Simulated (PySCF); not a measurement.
C₆H₁₆OSi₂

```xyz
25

C     4.0084   -0.0012    0.1341
O     2.7969    0.5196    0.5860
Si    1.3624    0.5016   -0.1866
C     0.7107   -1.2548   -0.5237
C    -0.7437   -1.2518   -0.9960
Si   -1.8956   -0.3718    0.2375
C    -3.6548   -0.2789   -0.4761
C    -1.2241    1.3819    0.5420
C     0.2198    1.3778    1.0373
H     4.7698    0.2131    0.8847
H     4.2976    0.4583   -0.8138
H     3.9387   -1.0817   -0.0103
H     1.4687    1.2163   -1.4733
H     0.7799   -1.8457    0.3933
H     1.3329   -1.7676   -1.2631
H    -1.0785   -2.2781   -1.1621
H    -0.7979   -0.7525   -1.9654
H    -1.9281   -1.1235    1.5090
H    -3.6793    0.2622   -1.4166
H    -4.0558   -1.2703   -0.6568
H    -4.3256    0.2256    0.2108
H    -1.2752    1.9579   -0.3845
H    -1.8579    1.9064    1.2610
H     0.2641    0.8789    2.0065
H     0.5557    2.4025    1.2051
```

Geometry: GFN2-xTB.

All numbers below come from PySCF, PBE0/6-31G*, SCF density, gas phase, non-relativistic.

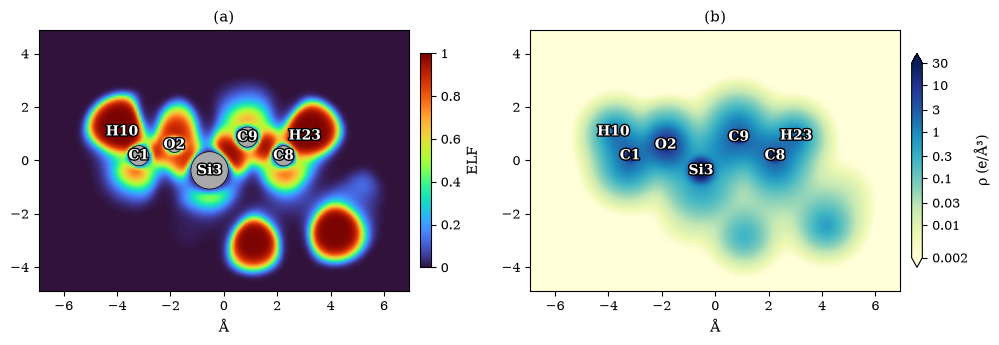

Figure 1. (a) ELF; (b) total electron density on the plane of atoms Si3, C9 and C8. Grey discs cover the atomic cores in the ELF map.

Interpret the plot.

The section cuts through C, O, Si and H sites. C–O (1.39 Å): ρ is about 2.1 e/Å³ halfway, with its minimum of 1.8 e/Å³ about 0.5 Å from C; the ELF peaks at about 0.85 between the atoms: a shared but strongly polarised pair. C–C (1.53 Å): ρ is about 1.6 e/Å³ halfway; the ELF peaks at about 0.95 between the atoms; a shared electron pair. Si–O (1.63 Å): ρ is about 1.2 e/Å³ halfway; the ELF peaks at about 0.85 between the atoms: a polar covalent bond. C–Si (1.89 Å): ρ is about 0.97 e/Å³ halfway; the ELF peaks at about 0.95 between the atoms, as expected for a covalent bond. C–H (1.09 Å): the density is about 2 e/Å³ at the midpoint; the ELF climbs to about 1 towards the hydrogen, as it does in any bond to H: a covalent bond by its length. The ELF also peaks beside O2, away from the bonds: lone-pair regions.

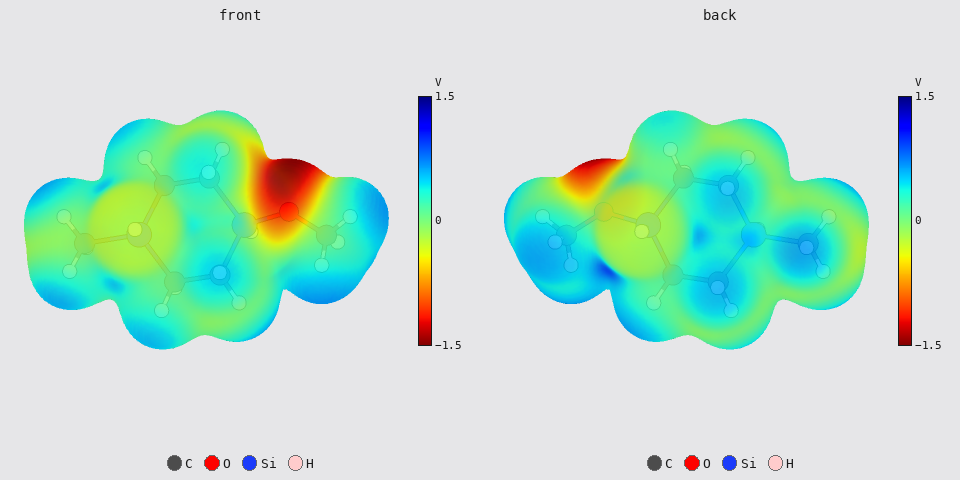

Figure 2. The electrostatic potential painted on the density surface at 0.002 e/bohr³, seen from the front and from behind; the colour scale runs from red (negative) to blue (positive).

Which sites attract a positive test charge, and which a negative one?

A positive charge is drawn to the negative regions and a negative charge to the positive ones. The most negative region (about −1.5 V) lies over O2, the most positive (about +0.7 V) over Si3. O2 is a likely acceptor of a hydrogen bond.

Cost: the PBE0/6-31G* NMR shielding run behind this (25 atoms in its input) needed 98 s (wall time) on one thread of AMD EPYC, with a peak memory of 0.87 GiB. The host was shared with other jobs, which can slow a run.
